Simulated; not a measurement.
Molecular dynamics of BSiNH$_{8}$O (part 1 of 3)

System: BSiNH$_{8}$O.
Method: RKS PBE0-D4/def2-SVP.

It belongs to a series of runs on one base structure; here: dynamics from the highest image of the converged band. Figures and captions count atoms from 1; the log counts them from 0 in places.

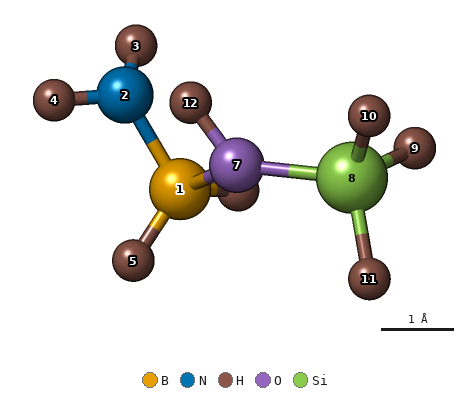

**Figure 1.** The structure as given in the input (ball-and-stick view, seen at a tilt; atoms are numbered from 1 in the order of the input).

Input file
```yaml
crystal:
  periodic: [false, false, false]
  atoms:
    - { symbol: B, position_ang: [0.026142, 0.262974, 0.338109] }
    - { symbol: "N", position_ang: [0.139075, -0.192431, 1.808174] }
    - { symbol: H, position_ang: [-0.454725, -0.965896, 2.092375] }
    - { symbol: H, position_ang: [1.07806, -0.34044, 2.166384] }
    - { symbol: H, position_ang: [1.08365, 0.437035, -0.233231] }
    - { symbol: H, position_ang: [-0.862784, -0.287382, -0.289028] }
    - { symbol: O, position_ang: [-0.533809, 1.732842, 0.842305] }
    - { symbol: Si, position_ang: [-1.783978, 2.700578, 0.259377] }
    - { symbol: H, position_ang: [-2.970194, 1.870166, -0.099252] }
    - { symbol: H, position_ang: [-2.142488, 3.657156, 1.345003] }
    - { symbol: H, position_ang: [-1.292739, 3.435416, -0.937717] }
    - { symbol: H, position_ang: [-0.39701, 1.141685, 1.771999] }
basis:
  gaussian: { orbitals: def2-SVP }
hamiltonian:
  xc: pbe0
  dispersion: d4
md:
  timestep: 0.5
  n_steps: 200
  ensemble: nve
  temperature: 100.0
  initial_velocities: maxwell_boltzmann
  seed: 6076
```

Machine: 2 threads of Arm Neoverse V1, 24 GiB of memory available, shared host.

Launched with:
```bash
dft run input.yaml --threads 2 --pin off --max-ram 3072MiB --backend cpu --events-out ev --progress --plain --runs-dir out
```

Log
```
Engine: dft, aarch64-unknown-linux-gnu
Functional definition: PBE0
  parameter a = 0.25
  parameter kappa = 0.804
  parameter beta = 0.06672455060314922
  exchange = (1 - a)*pbe_x(kappa = kappa, mu = beta*pi^2/3) + a*exact_x
  correlation = pbe_c(beta = beta)
1079 factors; integrals over basis functions are off by at most 4.3e-4 eV
mean field evaluation 1: about -12202.5675 eV, gradient 5.3e1 eV
mean field evaluation 2: about -12197.1228 eV, gradient 7.4e1 eV
mean field evaluation 4: about -12208.2023 eV, gradient 4.0e0 eV
mean field evaluation 8: about -12208.2665 eV, gradient 5.8e-2 eV
mean field -12208.26651286 eV, -448.6455192874 hartree, gradient 6.6e-6 eV, S^2 0.000000; 0 other end points of the search recorded, 0 dependent functions left out
the calculation of the forces begins
reference -12208.26654278 eV, -448.6455203868 hartree; 21, 21 occupied and 79, 79 virtual orbitals, 1079 factors
md step     0: t =     0.00 fs  T =   100.0 K  F+E_penalty+E_count = -12208.43597312 eV  E_kin = 0.129260 eV  conserved = -12208.30671312 eV  (25 SCF iters)
these checks for a lower state are left out or cut short: starts, cluster_reference, orbital_swaps, neighbouring_geometries, increment
1079 factors; integrals over basis functions are off by at most 4.2e-4 eV
mean field evaluation 16: about -12208.2279 eV, gradient 6.0e-1 eV
mean field -12208.26340580 eV, -448.6454051050 hartree, gradient 9.5e-6 eV, S^2 0.000000; 0 other end points of the search recorded, 0 dependent functions left out
the calculation of the forces begins
reference -12208.26343568 eV, -448.6454062032 hartree; 21, 21 occupied and 79, 79 virtual orbitals, 1079 factors
md step     1: t =     0.50 fs  T =    97.7 K  F+E_penalty+E_count = -12208.43293700 eV  E_kin = 0.126268 eV  conserved = -12208.30666875 eV  (23 SCF iters)
[... from here on the SCF iterations and repeated set-up lines of each step are left out, up to the last step ...]
md step     2: t =     1.00 fs  T =    91.2 K  F+E_penalty+E_count = -12208.42447277 eV  E_kin = 0.117909 eV  conserved = -12208.30656416 eV  (24 SCF iters)
md step     3: t =     1.50 fs  T =    81.8 K  F+E_penalty+E_count = -12208.41220392 eV  E_kin = 0.105779 eV  conserved = -12208.30642491 eV  (22 SCF iters)
md step     4: t =     2.00 fs  T =    71.2 K  F+E_penalty+E_count = -12208.39830234 eV  E_kin = 0.092017 eV  conserved = -12208.30628534 eV  (23 SCF iters)
md step     5: t =     2.50 fs  T =    61.0 K  F+E_penalty+E_count = -12208.38496115 eV  E_kin = 0.078786 eV  conserved = -12208.30617467 eV  (22 SCF iters)
md step     6: t =     3.00 fs  T =    52.5 K  F+E_penalty+E_count = -12208.37392353 eV  E_kin = 0.067812 eV  conserved = -12208.30611196 eV  (22 SCF iters)
md step     7: t =     3.50 fs  T =    46.5 K  F+E_penalty+E_count = -12208.36618953 eV  E_kin = 0.060090 eV  conserved = -12208.30609975 eV  (22 SCF iters)
md step     8: t =     4.00 fs  T =    43.2 K  F+E_penalty+E_count = -12208.36196729 eV  E_kin = 0.055839 eV  conserved = -12208.30612803 eV  (22 SCF iters)
md step     9: t =     4.50 fs  T =    42.3 K  F+E_penalty+E_count = -12208.36082218 eV  E_kin = 0.054641 eV  conserved = -12208.30618087 eV  (22 SCF iters)
md step    10: t =     5.00 fs  T =    43.1 K  F+E_penalty+E_count = -12208.36192291 eV  E_kin = 0.055680 eV  conserved = -12208.30624308 eV  (22 SCF iters)
md step    11: t =     5.50 fs  T =    44.9 K  F+E_penalty+E_count = -12208.36427965 eV  E_kin = 0.057975 eV  conserved = -12208.30630444 eV  (22 SCF iters)
md step    12: t =     6.00 fs  T =    46.8 K  F+E_penalty+E_count = -12208.36691023 eV  E_kin = 0.060551 eV  conserved = -12208.30635964 eV  (23 SCF iters)
md step    13: t =     6.50 fs  T =    48.4 K  F+E_penalty+E_count = -12208.36892863 eV  E_kin = 0.062522 eV  conserved = -12208.30640712 eV  (23 SCF iters)
md step    14: t =     7.00 fs  T =    48.8 K  F+E_penalty+E_count = -12208.36958457 eV  E_kin = 0.063140 eV  conserved = -12208.30644426 eV  (22 SCF iters)
md step    15: t =     7.50 fs  T =    47.8 K  F+E_penalty+E_count = -12208.36830673 eV  E_kin = 0.061841 eV  conserved = -12208.30646577 eV  (22 SCF iters)
md step    16: t =     8.00 fs  T =    45.1 K  F+E_penalty+E_count = -12208.36478349 eV  E_kin = 0.058319 eV  conserved = -12208.30646485 eV  (22 SCF iters)
md step    17: t =     8.50 fs  T =    40.7 K  F+E_penalty+E_count = -12208.35907914 eV  E_kin = 0.052646 eV  conserved = -12208.30643273 eV  (23 SCF iters)
md step    18: t =     9.00 fs  T =    35.1 K  F+E_penalty+E_count = -12208.35175757 eV  E_kin = 0.045392 eV  conserved = -12208.30636519 eV  (22 SCF iters)
md step    19: t =     9.50 fs  T =    29.1 K  F+E_penalty+E_count = -12208.34393556 eV  E_kin = 0.037668 eV  conserved = -12208.30626771 eV  (22 SCF iters)
md step    20: t =    10.00 fs  T =    24.0 K  F+E_penalty+E_count = -12208.33718757 eV  E_kin = 0.031030 eV  conserved = -12208.30615800 eV  (23 SCF iters)
md step    21: t =    10.50 fs  T =    21.0 K  F+E_penalty+E_count = -12208.33325906 eV  E_kin = 0.027195 eV  conserved = -12208.30606455 eV  (22 SCF iters)
md step    22: t =    11.00 fs  T =    21.4 K  F+E_penalty+E_count = -12208.33362039 eV  E_kin = 0.027602 eV  conserved = -12208.30601843 eV  (25 SCF iters)
md step    23: t =    11.50 fs  T =    25.5 K  F+E_penalty+E_count = -12208.33899051 eV  E_kin = 0.032950 eV  conserved = -12208.30604046 eV  (22 SCF iters)
md step    24: t =    12.00 fs  T =    33.2 K  F+E_penalty+E_count = -12208.34901828 eV  E_kin = 0.042887 eV  conserved = -12208.30613167 eV  (22 SCF iters)
md step    25: t =    12.50 fs  T =    43.3 K  F+E_penalty+E_count = -12208.36227447 eV  E_kin = 0.056005 eV  conserved = -12208.30626987 eV  (23 SCF iters)
md step    26: t =    13.00 fs  T =    54.3 K  F+E_penalty+E_count = -12208.37659435 eV  E_kin = 0.070177 eV  conserved = -12208.30641750 eV  (22 SCF iters)
md step    27: t =    13.50 fs  T =    64.3 K  F+E_penalty+E_count = -12208.38965704 eV  E_kin = 0.083122 eV  conserved = -12208.30653538 eV  (22 SCF iters)
md step    28: t =    14.00 fs  T =    71.9 K  F+E_penalty+E_count = -12208.39959220 eV  E_kin = 0.092996 eV  conserved = -12208.30659630 eV  (22 SCF iters)
md step    29: t =    14.50 fs  T =    76.4 K  F+E_penalty+E_count = -12208.40540627 eV  E_kin = 0.098814 eV  conserved = -12208.30659242 eV  (22 SCF iters)
md step    30: t =    15.00 fs  T =    77.8 K  F+E_penalty+E_count = -12208.40710921 eV  E_kin = 0.100574 eV  conserved = -12208.30653540 eV  (22 SCF iters)
md step    31: t =    15.50 fs  T =    76.7 K  F+E_penalty+E_count = -12208.40554162 eV  E_kin = 0.099092 eV  conserved = -12208.30644955 eV  (23 SCF iters)
md step    32: t =    16.00 fs  T =    74.0 K  F+E_penalty+E_count = -12208.40200385 eV  E_kin = 0.095641 eV  conserved = -12208.30636241 eV  (22 SCF iters)
md step    33: t =    16.50 fs  T =    70.8 K  F+E_penalty+E_count = -12208.39783379 eV  E_kin = 0.091539 eV  conserved = -12208.30629467 eV  (23 SCF iters)
md step    34: t =    17.00 fs  T =    67.9 K  F+E_penalty+E_count = -12208.39407764 eV  E_kin = 0.087821 eV  conserved = -12208.30625670 eV  (23 SCF iters)
md step    35: t =    17.50 fs  T =    65.8 K  F+E_penalty+E_count = -12208.39133287 eV  E_kin = 0.085088 eV  conserved = -12208.30624474 eV  (22 SCF iters)
md step    36: t =    18.00 fs  T =    64.6 K  F+E_penalty+E_count = -12208.38978841 eV  E_kin = 0.083540 eV  conserved = -12208.30624811 eV  (24 SCF iters)
md step    37: t =    18.50 fs  T =    64.3 K  F+E_penalty+E_count = -12208.38939273 eV  E_kin = 0.083139 eV  conserved = -12208.30625370 eV  (23 SCF iters)
md step    38: t =    19.00 fs  T =    64.8 K  F+E_penalty+E_count = -12208.39005643 eV  E_kin = 0.083804 eV  conserved = -12208.30625256 eV  (24 SCF iters)
md step    39: t =    19.50 fs  T =    66.2 K  F+E_penalty+E_count = -12208.39178519 eV  E_kin = 0.085541 eV  conserved = -12208.30624467 eV  (23 SCF iters)
md step    40: t =    20.00 fs  T =    68.4 K  F+E_penalty+E_count = -12208.39468135 eV  E_kin = 0.088444 eV  conserved = -12208.30623782 eV  (24 SCF iters)
md step    41: t =    20.50 fs  T =    71.6 K  F+E_penalty+E_count = -12208.39882905 eV  E_kin = 0.092587 eV  conserved = -12208.30624231 eV  (24 SCF iters)
md step    42: t =    21.00 fs  T =    75.7 K  F+E_penalty+E_count = -12208.40414411 eV  E_kin = 0.097882 eV  conserved = -12208.30626231 eV  (30 SCF iters)
md step    43: t =    21.50 fs  T =    80.5 K  F+E_penalty+E_count = -12208.41030604 eV  E_kin = 0.104012 eV  conserved = -12208.30629405 eV  (31 SCF iters)
md step    44: t =    22.00 fs  T =    85.5 K  F+E_penalty+E_count = -12208.41683578 eV  E_kin = 0.110513 eV  conserved = -12208.30632243 eV  (25 SCF iters)
md step    45: t =    22.50 fs  T =    90.5 K  F+E_penalty+E_count = -12208.42332656 eV  E_kin = 0.116999 eV  conserved = -12208.30632784 eV  (30 SCF iters)
md step    46: t =    23.00 fs  T =    95.5 K  F+E_penalty+E_count = -12208.42974141 eV  E_kin = 0.123446 eV  conserved = -12208.30629520 eV  (31 SCF iters)
md step    47: t =    23.50 fs  T =   100.9 K  F+E_penalty+E_count = -12208.43665789 eV  E_kin = 0.130440 eV  conserved = -12208.30621760 eV  (31 SCF iters)
md step    48: t =    24.00 fs  T =   107.7 K  F+E_penalty+E_count = -12208.44537013 eV  E_kin = 0.139268 eV  conserved = -12208.30610172 eV  (28 SCF iters)
md step    49: t =    24.50 fs  T =   117.5 K  F+E_penalty+E_count = -12208.45778809 eV  E_kin = 0.151820 eV  conserved = -12208.30596829 eV  (29 SCF iters)
md step    50: t =    25.00 fs  T =   131.7 K  F+E_penalty+E_count = -12208.47612708 eV  E_kin = 0.170277 eV  conserved = -12208.30585036 eV  (30 SCF iters)
md step    51: t =    25.50 fs  T =   152.1 K  F+E_penalty+E_count = -12208.50241476 eV  E_kin = 0.196623 eV  conserved = -12208.30579189 eV  (29 SCF iters, 3 dispersion substeps)
md step    52: t =    26.00 fs  T =   179.5 K  F+E_penalty+E_count = -12208.53785835 eV  E_kin = 0.232015 eV  conserved = -12208.30584324 eV  (30 SCF iters, 3 dispersion substeps)
md step    53: t =    26.50 fs  T =   213.6 K  F+E_penalty+E_count = -12208.58213633 eV  E_kin = 0.276080 eV  conserved = -12208.30605649 eV  (29 SCF iters, 3 dispersion substeps)
md step    54: t =    27.00 fs  T =   252.4 K  F+E_penalty+E_count = -12208.63271364 eV  E_kin = 0.326245 eV  conserved = -12208.30646871 eV  (30 SCF iters, 3 dispersion substeps)
md step    55: t =    27.50 fs  T =   291.9 K  F+E_penalty+E_count = -12208.68443222 eV  E_kin = 0.377369 eV  conserved = -12208.30706272 eV  (29 SCF iters, 3 dispersion substeps)
md step    56: t =    28.00 fs  T =   326.7 K  F+E_penalty+E_count = -12208.72994959 eV  E_kin = 0.422252 eV  conserved = -12208.30769804 eV  (29 SCF iters, 3 dispersion substeps)
md step    57: t =    28.50 fs  T =   351.2 K  F+E_penalty+E_count = -12208.76196620 eV  E_kin = 0.453909 eV  conserved = -12208.30805670 eV  (30 SCF iters, 3 dispersion substeps)
md step    58: t =    29.00 fs  T =   363.6 K  F+E_penalty+E_count = -12208.77779754 eV  E_kin = 0.470049 eV  conserved = -12208.30774848 eV  (30 SCF iters, 3 dispersion substeps)
md step    59: t =    29.50 fs  T =   369.6 K  F+E_penalty+E_count = -12208.78444964 eV  E_kin = 0.477743 eV  conserved = -12208.30670693 eV  (29 SCF iters, 3 dispersion substeps)
md step    60: t =    30.00 fs  T =   381.4 K  F+E_penalty+E_count = -12208.79860756 eV  E_kin = 0.493012 eV  conserved = -12208.30559534 eV  (29 SCF iters, 3 dispersion substeps)
md step    61: t =    30.50 fs  T =   410.9 K  F+E_penalty+E_count = -12208.83661126 eV  E_kin = 0.531140 eV  conserved = -12208.30547105 eV  (25 SCF iters, 3 dispersion substeps)
md step    62: t =    31.00 fs  T =   458.9 K  F+E_penalty+E_count = -12208.89985140 eV  E_kin = 0.593187 eV  conserved = -12208.30666428 eV  (29 SCF iters, 3 dispersion substeps)
md step    63: t =    31.50 fs  T =   512.4 K  F+E_penalty+E_count = -12208.97061240 eV  E_kin = 0.662291 eV  conserved = -12208.30832157 eV  (30 SCF iters, 3 dispersion substeps)
md step    64: t =    32.00 fs  T =   553.0 K  F+E_penalty+E_count = -12209.02414671 eV  E_kin = 0.714814 eV  conserved = -12208.30933301 eV  (30 SCF iters, 3 dispersion substeps)
md step    65: t =    32.50 fs  T =   568.9 K  F+E_penalty+E_count = -12209.04466938 eV  E_kin = 0.735374 eV  conserved = -12208.30929501 eV  (29 SCF iters, 3 dispersion substeps)
md step    66: t =    33.00 fs  T =   559.6 K  F+E_penalty+E_count = -12209.03186391 eV  E_kin = 0.723366 eV  conserved = -12208.30849743 eV  (29 SCF iters, 3 dispersion substeps)
md step    67: t =    33.50 fs  T =   533.7 K  F+E_penalty+E_count = -12208.99725355 eV  E_kin = 0.689826 eV  conserved = -12208.30742728 eV  (29 SCF iters, 3 dispersion substeps)
md step    68: t =    34.00 fs  T =   503.4 K  F+E_penalty+E_count = -12208.95710703 eV  E_kin = 0.650661 eV  conserved = -12208.30644570 eV  (30 SCF iters, 3 dispersion substeps)
md step    69: t =    34.50 fs  T =   480.5 K  F+E_penalty+E_count = -12208.92678064 eV  E_kin = 0.621044 eV  conserved = -12208.30573619 eV  (31 SCF iters, 3 dispersion substeps)
md step    70: t =    35.00 fs  T =   473.6 K  F+E_penalty+E_count = -12208.91760547 eV  E_kin = 0.612238 eV  conserved = -12208.30536734 eV  (31 SCF iters, 3 dispersion substeps)
md step    71: t =    35.50 fs  T =   487.5 K  F+E_penalty+E_count = -12208.93556497 eV  E_kin = 0.630203 eV  conserved = -12208.30536200 eV  (30 SCF iters, 3 dispersion substeps)
md step    72: t =    36.00 fs  T =   522.2 K  F+E_penalty+E_count = -12208.98079166 eV  E_kin = 0.675057 eV  conserved = -12208.30573506 eV  (30 SCF iters, 3 dispersion substeps)
md step    73: t =    36.50 fs  T =   573.1 K  F+E_penalty+E_count = -12209.04732560 eV  E_kin = 0.740827 eV  conserved = -12208.30649855 eV  (30 SCF iters, 3 dispersion substeps)
md step    74: t =    37.00 fs  T =   630.9 K  F+E_penalty+E_count = -12209.12310132 eV  E_kin = 0.815480 eV  conserved = -12208.30762148 eV  (30 SCF iters, 3 dispersion substeps)
md step    75: t =    37.50 fs  T =   682.2 K  F+E_penalty+E_count = -12209.19078018 eV  E_kin = 0.881840 eV  conserved = -12208.30894037 eV  (30 SCF iters, 3 dispersion substeps)
md step    76: t =    38.00 fs  T =   712.3 K  F+E_penalty+E_count = -12209.23077922 eV  E_kin = 0.920744 eV  conserved = -12208.31003493 eV  (30 SCF iters, 3 dispersion substeps)
md step    77: t =    38.50 fs  T =   710.2 K  F+E_penalty+E_count = -12209.22815058 eV  E_kin = 0.917943 eV  conserved = -12208.31020736 eV  (29 SCF iters, 3 dispersion substeps)
md step    78: t =    39.00 fs  T =   676.3 K  F+E_penalty+E_count = -12209.18302230 eV  E_kin = 0.874157 eV  conserved = -12208.30886555 eV  (26 SCF iters, 3 dispersion substeps)
md step    79: t =    39.50 fs  T =   628.1 K  F+E_penalty+E_count = -12209.11825257 eV  E_kin = 0.811851 eV  conserved = -12208.30640196 eV  (29 SCF iters, 3 dispersion substeps)
md step    80: t =    40.00 fs  T =   593.7 K  F+E_penalty+E_count = -12209.07199796 eV  E_kin = 0.767426 eV  conserved = -12208.30457209 eV  (29 SCF iters, 3 dispersion substeps)
md step    81: t =    40.50 fs  T =   593.2 K  F+E_penalty+E_count = -12209.07170655 eV  E_kin = 0.766711 eV  conserved = -12208.30499507 eV  (29 SCF iters, 3 dispersion substeps)
md step    82: t =    41.00 fs  T =   622.1 K  F+E_penalty+E_count = -12209.11131092 eV  E_kin = 0.804114 eV  conserved = -12208.30719738 eV  (29 SCF iters, 3 dispersion substeps)
md step    83: t =    41.50 fs  T =   656.4 K  F+E_penalty+E_count = -12209.15774201 eV  E_kin = 0.848500 eV  conserved = -12208.30924226 eV  (29 SCF iters, 3 dispersion substeps)
md step    84: t =    42.00 fs  T =   672.0 K  F+E_penalty+E_count = -12209.17854131 eV  E_kin = 0.868641 eV  conserved = -12208.30989994 eV  (28 SCF iters, 3 dispersion substeps)
md step    85: t =    42.50 fs  T =   658.9 K  F+E_penalty+E_count = -12209.16098464 eV  E_kin = 0.851680 eV  conserved = -12208.30930486 eV  (28 SCF iters, 3 dispersion substeps)
md step    86: t =    43.00 fs  T =   621.7 K  F+E_penalty+E_count = -12209.11177270 eV  E_kin = 0.803608 eV  conserved = -12208.30816474 eV  (29 SCF iters, 3 dispersion substeps)
md step    87: t =    43.50 fs  T =   572.6 K  F+E_penalty+E_count = -12209.04715361 eV  E_kin = 0.740104 eV  conserved = -12208.30704935 eV  (28 SCF iters, 3 dispersion substeps)
md step    88: t =    44.00 fs  T =   524.4 K  F+E_penalty+E_count = -12208.98406859 eV  E_kin = 0.677847 eV  conserved = -12208.30622195 eV  (28 SCF iters, 3 dispersion substeps)
md step    89: t =    44.50 fs  T =   487.2 K  F+E_penalty+E_count = -12208.93555152 eV  E_kin = 0.629803 eV  conserved = -12208.30574860 eV  (28 SCF iters, 3 dispersion substeps)
```

Cost: the PBE0-D4/def2-SVP dynamics run behind this (12 atoms in its input) took 7.6 min (wall time) on 2 threads of Arm Neoverse V1. The machine was shared, so the time is rough. The program was a development build.
